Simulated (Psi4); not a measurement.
## Run report: CH4AlO2, molecular dynamics (part 1 of 2)

System: CH4AlO2, multiplicity 2.
Method: r2SCAN/6-31G*, UKS (Psi4 1.11).

The geometry comes from this level: PBE0-D4/def2-TZVP (4 decimals).

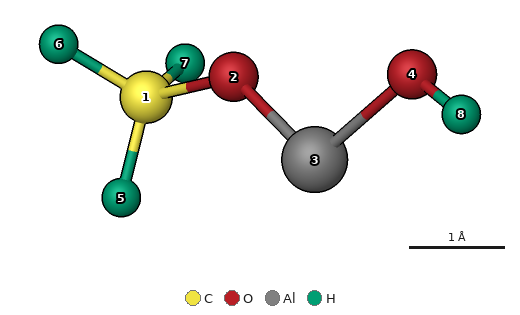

Fig. 1: The structure as given in the input (ball-and-stick view, seen at a tilt; atoms are numbered from 1 in the order of the input). Sticks mark near contacts.

Input (ch4alo2_ase.py):
```python
import numpy as np
from ase.calculators.psi4 import Psi4
from ase.io import read
from ase import units
from ase.md.velocitydistribution import MaxwellBoltzmannDistribution, Stationary
from ase.md.verlet import VelocityVerlet

atoms = read('ch4alo2.sdf')
calc = Psi4(atoms=atoms, method='r2scan', basis='6-31G*', memory='1600MB', num_threads=1, charge=0, multiplicity=2, label='psi4-calc', reference='uks')
atoms.calc = calc

MaxwellBoltzmannDistribution(atoms, temperature_K=1000.0, rng=np.random.default_rng(248))
Stationary(atoms)
dyn = VelocityVerlet(atoms, 0.25 * units.fs)
def show():
    ep, ek = atoms.get_potential_energy(), atoms.get_kinetic_energy()
    print(f'step {dyn.nsteps:3d}  Epot {ep:14.6f}  Ekin {ek:9.6f}  Etot {ep + ek:14.6f} eV  T {atoms.get_temperature():7.1f} K')
dyn.attach(show)
dyn.run(25)
```

File ch4alo2.sdf:
```

     RDKit          3D

  8  7  0  0  0  0  0  0  0  0999 V2000
    0.2927    1.3659   -0.6699 C   0  0  0  0  0  0  0  0  0  0  0  0
   -0.0358    0.2825    0.1443 O   0  0  0  0  0  0  0  0  0  0  0  0
   -0.0626   -1.3996    0.0930 Al  0  0  0  0  0  2  0  0  0  0  0  0
   -0.6019   -2.1919    1.4979 O   0  0  0  0  0  0  0  0  0  0  0  0
    0.6612    1.0583   -1.6559 H   0  0  0  0  0  0  0  0  0  0  0  0
   -0.5854    2.0024   -0.8208 H   0  0  0  0  0  0  0  0  0  0  0  0
    1.0700    1.9715   -0.1925 H   0  0  0  0  0  0  0  0  0  0  0  0
   -0.6463   -3.1460    1.5482 H   0  0  0  0  0  0  0  0  0  0  0  0
  2  1  1  0
  3  2  1  0
  4  3  1  0
  5  1  1  0
  6  1  1  0
  7  1  1  0
  8  4  1  0
M  RAD  1   3   2
M  END
$$$$
```

Command:
```bash
python ch4alo2_ase.py
```

What the program printed:
```
gradient() will perform analytic gradient computation.

   => Loading Basis Set <=

    Name: 6-31G*
    Role: ORBITAL
    Keyword: BASIS

         ---------------------------------------------------------
                                   SCF
                              UKS Reference
                        1 Threads,   1525 MiB Core
         ---------------------------------------------------------

  ==> Geometry <==

    Molecular point group: c1
    Full point group: C1

    Geometry (in Angstrom), charge = 0, multiplicity = 2:

       Center              X                  Y                   Z               Mass
    ------------   -----------------  -----------------  -----------------  -----------------
         C            0.408972081679     2.125095631803    -0.989460702167    12.000000000000
         O            0.061199292024     0.974384356132    -0.092834326054    15.994914619570
         AL          -0.008756598308    -0.764707141178    -0.150464512642    26.981538530000
         O           -0.436300561947    -1.580680497364     1.232915274399    15.994914619570
         H            0.854455224245     1.727743827095    -1.907157588600     1.007825032230
         H           -0.320607709289     2.958657476883    -1.061604090647     1.007825032230
         H            1.176026831722     2.669293866284    -0.423367102634     1.007825032230
         H           -0.391873445617    -2.563709983389     1.107798780828     1.007825032230

  Running in c1 symmetry.

  Rotational constants: A =      1.17899  B =      0.08949  C =      0.08433 [cm^-1]
  Rotational constants: A =  35345.13757  B =   2682.69832  C =   2528.25581 [MHz]
  Nuclear repulsion =  145.915465332581732

  Charge       = 0
  Multiplicity = 2
  Electrons    = 39
  Nalpha       = 20
  Nbeta        = 19

  ==> Algorithm <==

  SCF Algorithm Type is DF.
  DIIS enabled.
  MOM disabled.
  Fractional occupation disabled.
  Guess Type is SAD.
  Energy threshold   = 1.00e-08
  Density threshold  = 1.00e-08
  Integral threshold = 1.00e-12

  ==> Primary Basis <==

  Basis Set: 6-31G*
    Blend: 6-31G*
    Number of shells: 34
    Number of basis functions: 72
    Number of Cartesian functions: 72
    Spherical Harmonics?: false
    Max angular momentum: 2

  ==> DFT Potential <==

   => LibXC <=

    Version 7.1.2

   => Composite Functional: R2SCAN <=

    r2SCAN Meta-GGA XC Functional  (0.1021/acs.jpclett.0c02405)

    Deriv               =              1
    GGA                 =           TRUE
    Meta                =           TRUE

    Exchange Hybrid     =          FALSE
    MP2 Hybrid          =          FALSE

   => Exchange Functionals <=

    1.0000   XC_MGGA_X_R2SCAN

   => Correlation Functionals <=

    1.0000   XC_MGGA_C_R2SCAN

   => LibXC Density Thresholds  <==

    XC_MGGA_C_R2SCAN:  1.00E-15
    XC_MGGA_X_R2SCAN:  1.00E-11

   => Molecular Quadrature <=

    Radial Scheme          =       TREUTLER
    Pruning Scheme         =           NONE
    Nuclear Scheme         =       TREUTLER

    Blocking Scheme        =         OCTREE
    BS radius alpha        =              1
    Pruning alpha          =              1
    Radial Points          =             75
    Spherical Points       =            302
    Total Points           =         174165
    Total Blocks           =           1376
    Max Points             =            256
    Max Functions          =             71
    Weights Tolerance      =       1.00E-15

   => Loading Basis Set <=

    Name: (6-31G* AUX)
    Role: JKFIT
    Keyword: DF_BASIS_SCF

  ==> Integral Setup <==

  DFHelper Memory: AOs need 0.021 GiB; user supplied 0.425 GiB.
  SCF_SUBTYPE=INCORE selected. In-core MEM_DF algorithm will be used.
  Using in-core AOs.

  ==> MemDFJK: Density-Fitted J/K Matrices <==

    J tasked:                   Yes
    K tasked:                    No
    wK tasked:                   No
    Memory [MiB]:               435
    Algorithm:                 Core
    Schwarz Cutoff:           1E-12
    Mask sparsity (%):       2.6620
    Fitting Condition:        1E-10

   => Auxiliary Basis Set <=

  Basis Set: (6-31G* AUX)
    Blend: CC-PVDZ-JKFIT
    Number of shells: 144
    Number of basis functions: 473
    Number of Cartesian functions: 473
    Spherical Harmonics?: false
    Max angular momentum: 3

  Cached 100.0% of DFT collocation blocks in 0.693 [GiB].

  Minimum eigenvalue in the overlap matrix is 9.7587735021E-03.
  Reciprocal condition number of the overlap matrix is 1.6031361344E-03.
    Using symmetric orthogonalization.

  ==> Pre-Iterations <==

  SCF Guess: Superposition of Atomic Densities via on-the-fly atomic UHF (no occupation information).

   -------------------------
    Irrep   Nso     Nmo
   -------------------------
     A         72      72
   -------------------------
    Total      72      72
   -------------------------

  ==> Iterations <==

                           Total Energy        Delta E     RMS |[F,P]|

   @DF-UKS iter SAD:  -432.41681183541806   -4.32417e+02   0.00000e+00
   @DF-UKS iter   1:  -432.82235617295487   -4.05544e-01   1.43162e-02 DIIS/ADIIS
   @DF-UKS iter   2:  -430.39950763319212    2.42285e+00   3.26164e-02 DIIS/ADIIS
   @DF-UKS iter   3:  -433.20283482628213   -2.80333e+00   5.46234e-03 DIIS/ADIIS
   @DF-UKS iter   4:  -433.23180766364987   -2.89728e-02   4.21512e-03 DIIS/ADIIS
   @DF-UKS iter   5:  -433.26708596519109   -3.52783e-02   6.61635e-04 DIIS/ADIIS
   @DF-UKS iter   6:  -433.26802033913191   -9.34374e-04   2.38103e-04 DIIS/ADIIS
   @DF-UKS iter   7:  -433.26817927276591   -1.58934e-04   6.04744e-05 DIIS
   @DF-UKS iter   8:  -433.26818904723876   -9.77447e-06   1.07416e-05 DIIS
   @DF-UKS iter   9:  -433.26818959256349   -5.45325e-07   3.20658e-06 DIIS
   @DF-UKS iter  10:  -433.26818966375708   -7.11936e-08   1.23126e-06 DIIS
   @DF-UKS iter  11:  -433.26818967160239   -7.84530e-09   2.86009e-07 DIIS
   @DF-UKS iter  12:  -433.26818967188876   -2.86377e-10   6.15277e-08 DIIS
   @DF-UKS iter  13:  -433.26818967190758   -1.88152e-11   2.01867e-08 DIIS
   @DF-UKS iter  14:  -433.26818967190985   -2.27374e-12   6.38594e-09 DIIS
  Energy and wave function converged.

  ==> Post-Iterations <==

   Electrons on quadrature grid:
      Nalpha   =   20.0000076985 ; deviation = 7.698e-06
      Nbeta    =   19.0000068307 ; deviation = 6.831e-06
      Ntotal   =   39.0000145292 ; deviation = 1.453e-05

   @Spin Contamination Metric:   3.514525102E-03
   @S^2 Expected:                7.500000000E-01
   @S^2 Observed:                7.535145251E-01
   @S   Expected:                5.000000000E-01
   @S   Observed:                5.000000000E-01

    Orbital Energies [Eh]
    ---------------------

    Alpha Occupied:

       1A    -55.769539     2A    -18.966531     3A    -18.957038
       4A    -10.095627     5A     -4.068676     6A     -2.609142
       7A     -2.607541     8A     -2.603211     9A     -0.939176
      10A     -0.912067    11A     -0.641350    12A     -0.455521
      13A     -0.417827    14A     -0.403909    15A     -0.375397
      16A     -0.329404    17A     -0.288475    18A     -0.262650
      19A     -0.236263    20A     -0.178541

    Alpha Virtual:

      21A     -0.032346    22A      0.022126    23A      0.037999
      24A      0.100071    25A      0.120454    26A      0.151598
      27A      0.161333    28A      0.173522    29A      0.187080
      30A      0.203302    31A      0.289989    32A      0.329029
      33A      0.470321    34A      0.483391    35A      0.521491
      36A      0.552068    37A      0.585430    38A      0.634699
      39A      0.718688    40A      0.833210    41A      0.851443
      42A      0.897267    43A      0.903774    44A      0.940815
      45A      0.966893    46A      0.997271    47A      1.029614
      48A      1.058829    49A      1.113857    50A      1.200887
      51A      1.326966    52A      1.350798    53A      1.532621
      54A      1.569528    55A      1.699455    56A      1.752589
      57A      1.844143    58A      1.896046    59A      1.973684
      60A      1.978037    61A      2.033526    62A      2.108793
      63A      2.162112    64A      2.251505    65A      2.332796
      66A      2.426024    67A      2.481903    68A      2.559511
      69A      2.815307    70A      3.697815    71A      3.840743
      72A      4.334948

    Beta Occupied:

       1A    -55.767587     2A    -18.963410     3A    -18.954145
       4A    -10.095646     5A     -4.066545     6A     -2.606684
       7A     -2.603153     8A     -2.600611     9A     -0.933175
      10A     -0.907005    11A     -0.640098    12A     -0.452241
      13A     -0.415644    14A     -0.401132    15A     -0.374986
      16A     -0.314140    17A     -0.285495    18A     -0.251338
      19A     -0.234381

    Beta Virtual:

      20A     -0.098989    21A      0.010880    22A      0.039695
      23A      0.051784    24A      0.107419    25A      0.131215
      26A      0.154169    27A      0.169327    28A      0.192183
      29A      0.204520    30A      0.217576    31A      0.300545
      32A      0.347915    33A      0.497600    34A      0.524830
      35A      0.531221    36A      0.559527    37A      0.589860
      38A      0.639547    39A      0.733822    40A      0.840938
      41A      0.852006    42A      0.901139    43A      0.912480
      44A      0.942891    45A      0.971437    46A      1.006332
      47A      1.043439    48A      1.063348    49A      1.118451
      50A      1.210153    51A      1.336291    52A      1.358123
      53A      1.535985    54A      1.572804    55A      1.705705
      56A      1.756277    57A      1.851116    58A      1.905825
      59A      1.979306    60A      1.988360    61A      2.032817
      62A      2.109464    63A      2.168254    64A      2.252948
      65A      2.334125    66A      2.429684    67A      2.494265
      68A      2.569758    69A      2.819396    70A      3.709247
      71A      3.850540    72A      4.336214

    Final Occupation by Irrep:
              A
    DOCC [    19 ]
    SOCC [     1 ]
    NA   [    20 ]
    NB   [    19 ]

  @DF-UKS Final Energy:  -433.26818967190985

   => Energetics <=

    Nuclear Repulsion Energy =            145.9154653325817321
    One-Electron Energy =                -888.9152744630413281
    Two-Electron Energy =                 352.3681744358789842
    DFT Exchange-Correlation Energy =     -42.6365549773291903
    Empirical Dispersion Energy =           0.0000000000000000
    VV10 Nonlocal Energy =                  0.0000000000000000
    Total Energy =                       -433.2681896719098518

  UHF NO Occupations:
  HONO-2 :   18  A 1.9993032
  HONO-1 :   19  A 1.9990799
  HONO-0 :   20  A 1.0000000
  LUNO+0 :   21  A 0.0009201
  LUNO+1 :   22  A 0.0006968
  LUNO+2 :   23  A 0.0000994
  LUNO+3 :   24  A 0.0000123

Computation Completed

Properties will be evaluated at   0.000000,   0.000000,   0.000000 [a0]

Properties computed using the SCF density matrix

 Multipole Moments:

 ------------------------------------------------------------------------------------
     Multipole            Electronic (a.u.)      Nuclear  (a.u.)        Total (a.u.)
 ------------------------------------------------------------------------------------

 L = 1.  Multiply by 2.5417464519 to convert [e a0] to [Debye]
 Dipole X            :         -0.9707023            1.2419043            0.2712020
 Dipole Y            :         -5.4447854            5.1986309           -0.2461544
 Dipole Z            :          1.2702260           -1.9964679           -0.7262418
 Magnitude           :                                                    0.8133694

 ------------------------------------------------------------------------------------

	total time  =         21 seconds =       0.35 minutes

         ------------------------------------------------------------
                                   SCF GRAD
         ------------------------------------------------------------

  ==> Geometry <==

    Molecular point group: c1
    Full point group: C1

    Geometry (in Angstrom), charge = 0, multiplicity = 2:

       Center              X                  Y                   Z               Mass
    ------------   -----------------  -----------------  -----------------  -----------------
         C            0.408972081679     2.125095631803    -0.989460702167    12.000000000000
         O            0.061199292024     0.974384356132    -0.092834326054    15.994914619570
         AL          -0.008756598308    -0.764707141178    -0.150464512642    26.981538530000
         O           -0.436300561947    -1.580680497364     1.232915274399    15.994914619570
         H            0.854455224245     1.727743827095    -1.907157588600     1.007825032230
         H           -0.320607709289     2.958657476883    -1.061604090647     1.007825032230
         H            1.176026831722     2.669293866284    -0.423367102634     1.007825032230
         H           -0.391873445617    -2.563709983389     1.107798780828     1.007825032230

  Nuclear repulsion =  145.915465332581732

  ==> Basis Set <==

  Basis Set: 6-31G*
    Blend: 6-31G*
    Number of shells: 34
    Number of basis functions: 72
    Number of Cartesian functions: 72
    Spherical Harmonics?: false
    Max angular momentum: 2

  ==> DFJKGrad: Density-Fitted SCF Gradients <==

    Gradient:                    1
    J tasked:                  Yes
    K tasked:                   No
    wK tasked:                  No
    Integrals threads:           1
    Memory [MiB]:             1144
    Schwarz Cutoff:          1E-12
    Fitting Condition:       1E-10

   => Auxiliary Basis Set <=

  Basis Set: (6-31G* AUX)
    Blend: CC-PVDZ-JKFIT
    Number of shells: 144
    Number of basis functions: 473
    Number of Cartesian functions: 473
    Spherical Harmonics?: false
    Max angular momentum: 3

  ==> DFT Potential <==

   => LibXC <=

    Version 7.1.2

   => Composite Functional: R2SCAN <=

    r2SCAN Meta-GGA XC Functional  (0.1021/acs.jpclett.0c02405)

    Deriv               =              1
    GGA                 =           TRUE
    Meta                =           TRUE

    Exchange Hybrid     =          FALSE
    MP2 Hybrid          =          FALSE

   => Exchange Functionals <=

    1.0000   XC_MGGA_X_R2SCAN

   => Correlation Functionals <=

    1.0000   XC_MGGA_C_R2SCAN

   => LibXC Density Thresholds  <==

    XC_MGGA_C_R2SCAN:  1.00E-15
    XC_MGGA_X_R2SCAN:  1.00E-11

   => Molecular Quadrature <=

    Radial Scheme          =       TREUTLER
    Pruning Scheme         =           NONE
    Nuclear Scheme         =       TREUTLER

    Blocking Scheme        =         OCTREE
    BS radius alpha        =              1
    Pruning alpha          =              1
    Radial Points          =             75
    Spherical Points       =            302
    Total Points           =         174165
    Total Blocks           =           1376
    Max Points             =            256
    Max Functions          =             71
    Weights Tolerance      =       1.00E-15

  -Total Gradient:
     Atom            X                  Y                   Z
    ------   -----------------  -----------------  -----------------
       1       -0.014504143886     0.021526542624    -0.043980103885
       2        0.004644975870    -0.022828979171     0.024141010266
       3       -0.010637157608    -0.039998959012     0.033597466620
       4        0.006845498081     0.039988454771    -0.022913768039
       5        0.008489756628    -0.008731534164     0.004537169306
       6        0.013360980554     0.023940480125     0.009156012797
       7       -0.010805204007     0.006048347560     0.003215654039
       8        0.002388470867    -0.020777833120    -0.006684564237

	total time  =          2 seconds =       0.03 minutes
```

Standard output:
```
step   0  Epot  -11790.300452  Ekin  1.039853  Etot  -11789.260599 eV  T  1005.6 K
step   1  Epot  -11790.299341  Ekin  1.038896  Etot  -11789.260445 eV  T  1004.7 K
step   2  Epot  -11790.293013  Ekin  1.032737  Etot  -11789.260277 eV  T   998.7 K
step   3  Epot  -11790.281928  Ekin  1.021830  Etot  -11789.260098 eV  T   988.2 K
step   4  Epot  -11790.266698  Ekin  1.006786  Etot  -11789.259913 eV  T   973.6 K
step   5  Epot  -11790.248027  Ekin  0.988301  Etot  -11789.259726 eV  T   955.7 K
step   6  Epot  -11790.226633  Ekin  0.967092  Etot  -11789.259541 eV  T   935.2 K
step   7  Epot  -11790.203190  Ekin  0.943828  Etot  -11789.259362 eV  T   912.7 K
step   8  Epot  -11790.178282  Ekin  0.919093  Etot  -11789.259189 eV  T   888.8 K
step   9  Epot  -11790.152389  Ekin  0.893368  Etot  -11789.259021 eV  T   863.9 K
step  10  Epot  -11790.125892  Ekin  0.867035  Etot  -11789.258858 eV  T   838.5 K
step  11  Epot  -11790.099095  Ekin  0.840399  Etot  -11789.258696 eV  T   812.7 K
step  12  Epot  -11790.072255  Ekin  0.813722  Etot  -11789.258534 eV  T   786.9 K
step  13  Epot  -11790.045620  Ekin  0.787250  Etot  -11789.258370 eV  T   761.3 K
step  14  Epot  -11790.019444  Ekin  0.761239  Etot  -11789.258205 eV  T   736.2 K
step  15  Epot  -11789.993998  Ekin  0.735959  Etot  -11789.258039 eV  T   711.7 K
step  16  Epot  -11789.969570  Ekin  0.711696  Etot  -11789.257874 eV  T   688.2 K
step  17  Epot  -11789.946448  Ekin  0.688737  Etot  -11789.257711 eV  T   666.0 K
step  18  Epot  -11789.924898  Ekin  0.667345  Etot  -11789.257553 eV  T   645.4 K
step  19  Epot  -11789.905147  Ekin  0.647744  Etot  -11789.257402 eV  T   626.4 K
step  20  Epot  -11789.887354  Ekin  0.630095  Etot  -11789.257259 eV  T   609.3 K
step  21  Epot  -11789.871605  Ekin  0.614479  Etot  -11789.257126 eV  T   594.2 K
step  22  Epot  -11789.857902  Ekin  0.600900  Etot  -11789.257001 eV  T   581.1 K
step  23  Epot  -11789.846166  Ekin  0.589280  Etot  -11789.256886 eV  T   569.9 K
step  24  Epot  -11789.836252  Ekin  0.579471  Etot  -11789.256780 eV  T   560.4 K
step  25  Epot  -11789.827961  Ekin  0.571279  Etot  -11789.256682 eV  T   552.5 K
```

A run of the Psi4 calculation behind this (8 atoms in its input) took 5.9 min (wall time) on one thread of Intel Xeon 6975P-C (Granite Rapids). The host was shared with other jobs, which can slow a run.
